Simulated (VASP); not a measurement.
# Which band structure is which?

GaS and InS in single layers of one structure, both from a PBE calculation by VASP. They differ in one element alone, Ga and In, which stand in one column of the periodic table. Each panel has its zero at its own valence-band top.

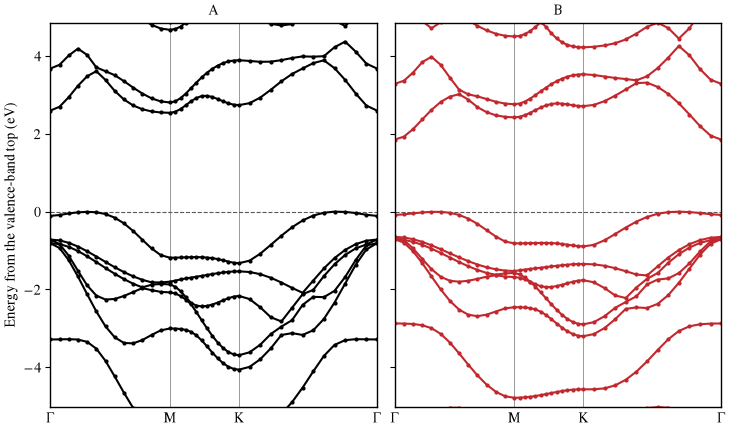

**Which panel shows which compound? The gap falls down the column in these runs.**

A is GaS and B is InS.

| compound | a (Å) | gap on the path (eV) | kind | valence top | conduction bottom |
| --- | --- | --- | --- | --- | --- |
| GaS | 3.60 | 2.54 | indirect | between Γ and K (about 31 % of the way from Γ) | M |
| InS | 3.89 | 1.85 | indirect | between Γ and K (about 31 % of the way from Γ) | Γ |

Both gaps are indirect on this path. Spin–orbit coupling is left out, which matters most for the heaviest of them.

Measured cost of the runs behind these results (VASP, SCF and bands, PBE+D3(BJ), 4 atoms, cutoff 350 eV), on shared hosts:

| formula | k-mesh | hardware | wall time |
| --- | --- | --- | --- |
| GaS | 12×12×1 | 4 MPI ranks of AMD EPYC 7R43 (Zen 3) | 30 s |
| InS | 9×9×1 | 4 MPI ranks of Intel Xeon 6975P-C (Granite Rapids) | 16 s |
